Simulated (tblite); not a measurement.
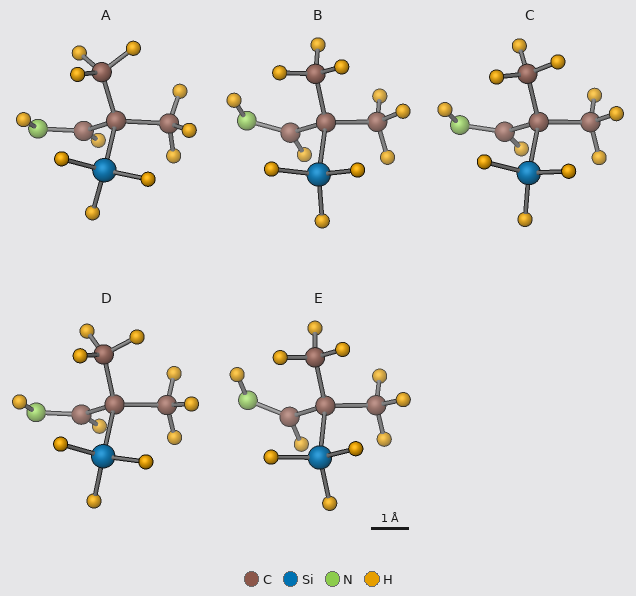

5 geometries from one relaxation of C4H11NSi, in shuffled order. The picture is a ball-and-stick view, seen at a tilt.

Computed with GFN2-xTB geometry optimisation, gas phase in tblite 0.8.0. 

Order the frames from highest to lowest energy.

Answer. A, D, C, B, E. They are steps 0, 21, 34, 55, 111, at +13.5 kcal/mol, +3.33 kcal/mol, +1.76 kcal/mol, +0.35 kcal/mol relative to the last. The atom that moves furthest after the best rigid fit is an H atom (0.93 Å). By element the largest moves are H 0.93 Å, N 0.41 Å, C 0.23 Å, Si 0.16 Å. Some distances before and after: C–Si 1.884 → 1.928 Å, C–H 1.129 → 1.091 Å, H–Si 1.486 → 1.462 Å, C–N 1.275 → 1.256 Å. Among the angles between lasting bonds that change: C–C–N 120.1° → 130.1°, H–C–H 115.5° → 108.1°, C–C–H 120.7° → 114.5°. Among other motions, groups turn about C–C by about 40°, C–C by about 35°, C–Si by about 25°. After 111 geometry steps the energy has fallen by 13.5 kcal/mol.

The GFN2-xTB geometry optimisation behind this (17 atoms in its input) needed 0.65 s (wall time) on one thread of Arm Neoverse V1, with a peak memory of 0.17 GiB. The host was shared, so the time is rough.
